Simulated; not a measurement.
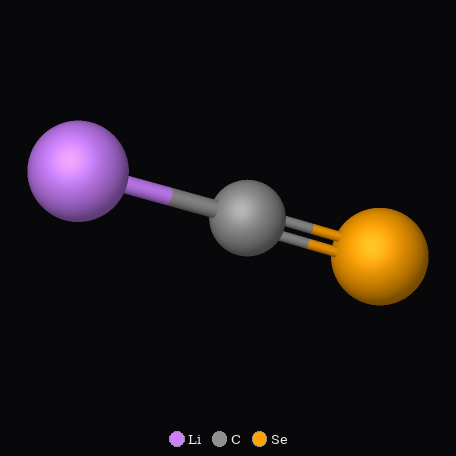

The species has charge +1 and is a spin singlet. Geometry: atoms displaced at random (about 0.02 Å) from a stationary point of PBE0-D4. Method: RKS PBE0-D4/def2-TZVPP.

Predict the main results.

The species is CLiSe(+) (`[Li][C+]=[Se]`).
- HOMO energy (Kohn–Sham orbital): −14.29 eV
- LUMO energy (Kohn–Sham orbital): −7.47 eV
- HOMO–LUMO gap: 6.82 eV

Time and hardware: the PBE0-D4/def2-TZVPP run behind this (3 atoms in its input) took 0.65 s of wall time on 2 threads of Intel Xeon 6975P-C. The host was shared, and the program was a development build.
